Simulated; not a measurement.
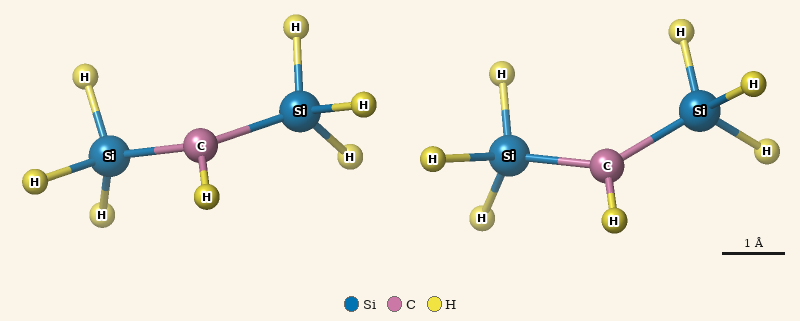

Two geometries of CH7Si2 (charge −1), drawn at one scale. One is the start of a relaxation, the other its converged end. The picture is a ball-and-stick view, seen from a free direction.

All numbers below come from RKS B3LYP-D4/cc-pVDZ. Settings: no spin polarisation; force threshold 0.015 eV/Å; at most 40 steps.

> Which of the two is the end point?

The right one is the relaxed one. The run was meant to prepare an end point of a later path (torsion) calculation, from a guessed geometry; whether the relaxed structure still is that end point isn't judged here. After 11 geometry steps the energy has fallen by 8.14 kJ/mol. Largest force component: 0.65 eV/Å at the start, 0.0046 eV/Å at the end. The atom that moves furthest after the best rigid fit is an H atom (0.48 Å). Largest moves by element: H 0.48 Å, C 0.40 Å, Si 0.03 Å. Some distances before and after: H–Si 1.498 → 1.532 Å, H–Si 1.517 → 1.543 Å, C–Si 1.824 → 1.799 Å, H–Si 1.491 → 1.516 Å. Among the angles between lasting bonds that change: Si–C–H 112.5° → 116.7°, C–Si–H 125.1° → 121.1°, C–Si–H 111.4° → 115.1°. Among other motions, groups turn about C–Si by about 25°, C–Si by about 25°. Cost: 43 s on 1 thread of Arm Neoverse V1, with other jobs on the host, peak memory 0.16 GiB.
